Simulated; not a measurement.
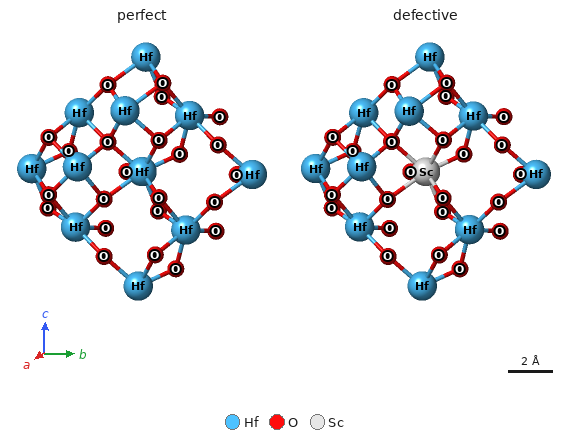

Left: perfect HfO2. Right: the same region with one point defect, after relaxing the atoms in a supercell of 96 sites. Style: ball-and-stick. Shown: the atoms within 5.4 Å of one point, in a slice 4.2 Å thick across the line of sight, slightly off an axis.

The calculation used DFT, HSE06, PAW, plane waves. (plane-wave cutoff 420 eV; k-point mesh 1 × 1 × 1; mesh shifted by (0.25, 0.25, 0.25); no spin polarisation) Fermi-Dirac smearing of 0.01 eV. A uniform background neutralises the charged cell. The axes drawn are those of the host's conventional cell.

Which defect is it?

A hafnium atom is replaced by scandium.

The charge state of the cell is −1.

What does the relaxation do around it?

In the host the Hf atom has 7 O at 2.04 to 2.23 Å; the Sc atom ends with 7 O at 2.05 to 2.29 Å. Of the host's atoms, an oxygen atom moves furthest from its site, by 0.04 Å.

Limits of the set-up: the cell is charged, on a uniform background, and energies carry no finite-size correction.

The HSE06 relaxation behind this (96 atoms in its input) needed 70 s of wall time on one NVIDIA GB200 GPU, with 8 threads of Arm Neoverse V2. The machine was shared, so the time is rough. The program was a development build.
